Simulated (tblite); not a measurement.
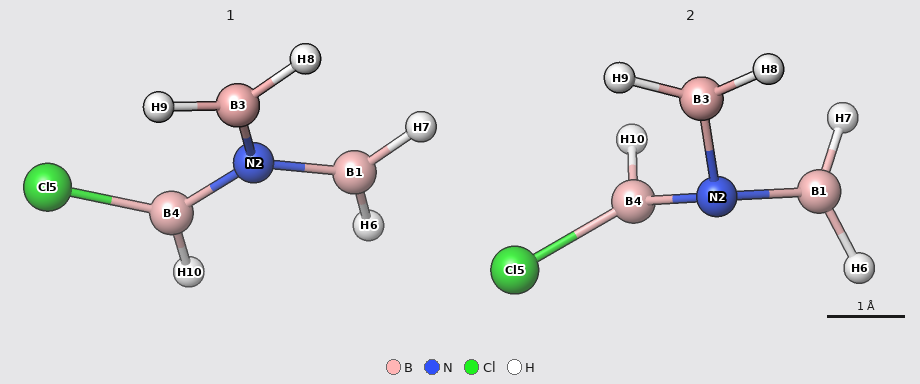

Two geometries of B₃NH₅Cl, drawn at one scale. One is the start of a relaxation, the other its converged end. Style: ball-and-stick. Shown from a free direction.

Method: GFN2-xTB geometry optimisation, gas phase (tblite). 

**Which geometry has the lower energy?**

Structure 1 is the relaxed one. Over 83 geometry steps the energy falls by 1.860 eV. The atom that moves furthest after the best rigid fit is H10 (1.75 Å). By element the largest moves are H 1.75 Å, Cl 1.09 Å, N 0.56 Å, B 0.30 Å. Among the contacts that change: B4–Cl5 1.834 → 1.697 Å, B1–N2 1.527 → 1.434 Å, N2–B3 1.526 → 1.438 Å, B4–H10 1.200 → 1.172 Å. Bond angles that change, for instance: B3–N2–B4 107.8° → 122.4°, B1–N2–B4 107.5° → 118.1°, B1–N2–B3 109.1° → 119.5°. Cost: 0.89 s on 1 thread of Intel(R) Xeon(R) Processor @ 2.50GHz, with other jobs on the host.
